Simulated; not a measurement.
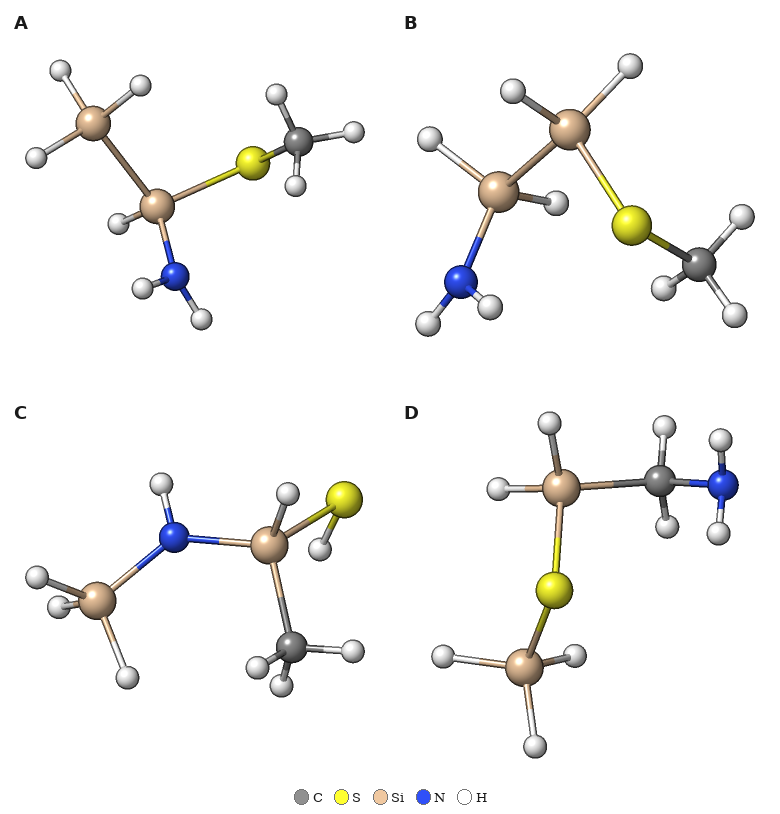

```sh
dft run in.yaml --threads 2 --pin off --events-out ev --progress --plain --max-ram 22528MiB --backend cuda --devices 0, --max-vram 18GiB
```

```yaml
crystal:
  periodic: [false, false, false]
  atoms:
    - {symbol: C, position_ang: [-2.074895, 0.264075, 0.774260]}
    - {symbol: S, position_ang: [-0.708091, -0.091633, 1.915563]}
    - {symbol: Si, position_ang: [0.850673, -0.520290, 0.531095]}
    - {symbol: N, position_ang: [0.386912, -1.808222, -0.505984]}
    - {symbol: Si, position_ang: [1.349602, 1.319456, -0.832132]}
    - {symbol: H, position_ang: [-2.128443, -0.496189, -0.004162]}
    - {symbol: H, position_ang: [-2.993090, 0.243120, 1.360357]}
    - {symbol: H, position_ang: [-1.961480, 1.249438, 0.323650]}
    - {symbol: H, position_ang: [1.991310, -0.805412, 1.450159]}
    - {symbol: H, position_ang: [0.148434, -2.713639, -0.133464]}
    - {symbol: H, position_ang: [0.747081, -1.870620, -1.443785]}
    - {symbol: H, position_ang: [2.083034, 2.345224, -0.044285]}
    - {symbol: H, position_ang: [0.102811, 1.933131, -1.366316]}
    - {symbol: H, position_ang: [2.193242, 0.922260, -1.996059]}
basis:
  gaussian: {orbitals: def2-TZVPP}
hamiltonian: {xc: pbe0, dispersion: d4}
output: {orbitals: {seedname: orbitals}}
```

> Which picture belongs to the input above?

A. The file holds CH9NSSi2, `CS[Si@@H](N)[SiH3]`.

Cost: 4 timed runs behind this (inputs of 14 atoms) needed 2.6 to 92 s of wall time each, on 2 threads of AMD EPYC 7R13, plus one NVIDIA H100 GPU for 3 of the runs. The hosts and some GPUs were shared, and the program was a development build.
